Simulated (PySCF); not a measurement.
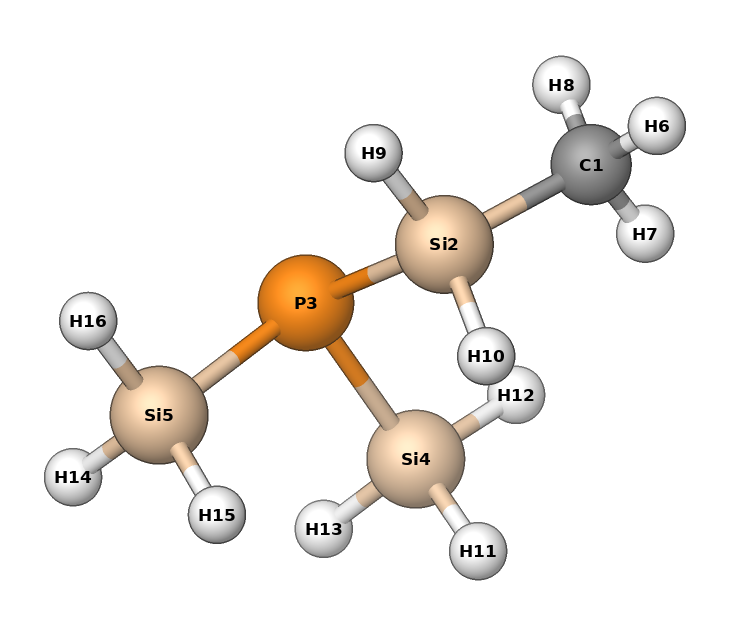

Computed geometry: GFN2-xTB optimisation. No frequency run is at hand to confirm it as a minimum. Method: B3LYP/pcJ-1 indirect spin-spin coupling, non-relativistic, gas phase (PySCF 2.14.0). Isotopes: 13C, 1H, 31P, 29Si.

Give the spin–spin coupling constants of these pairs, with the number of bonds between them: P3/Si4, Si4/H11, Si4/H12, P3/H14, P3/H12, Si4/Si5, Si4/H15, Si5/H12.

```json
{"pair": "P3, Si4", "bonds apart": "1", "J (Hz)": "69.7"}
{"pair": "Si4, H11", "bonds apart": "1", "J (Hz)": "−212.5"}
{"pair": "Si4, H12", "bonds apart": "1", "J (Hz)": "−221.2"}
{"pair": "P3, H14", "bonds apart": "2", "J (Hz)": "32.8"}
{"pair": "P3, H12", "bonds apart": "2", "J (Hz)": "41.7"}
{"pair": "Si4, Si5", "bonds apart": "2", "J (Hz)": "−3.3"}
{"pair": "Si4, H15", "bonds apart": "3", "J (Hz)": "−3.4"}
{"pair": "Si5, H12", "bonds apart": "3", "J (Hz)": "−12.6"}
```

The geometry is semi-empirical. Around P, Si such bond lengths and angles can be off by a tenth of an ångström or more and by several degrees, and values that hang on the shape move with them.

The B3LYP/pcJ-1 indirect spin-spin coupling run behind this (16 atoms in its input) took 1.9 min of wall time on one thread of Arm Neoverse V1, with a peak memory of 1.1 GiB. The host was shared with other jobs, which can slow a run.
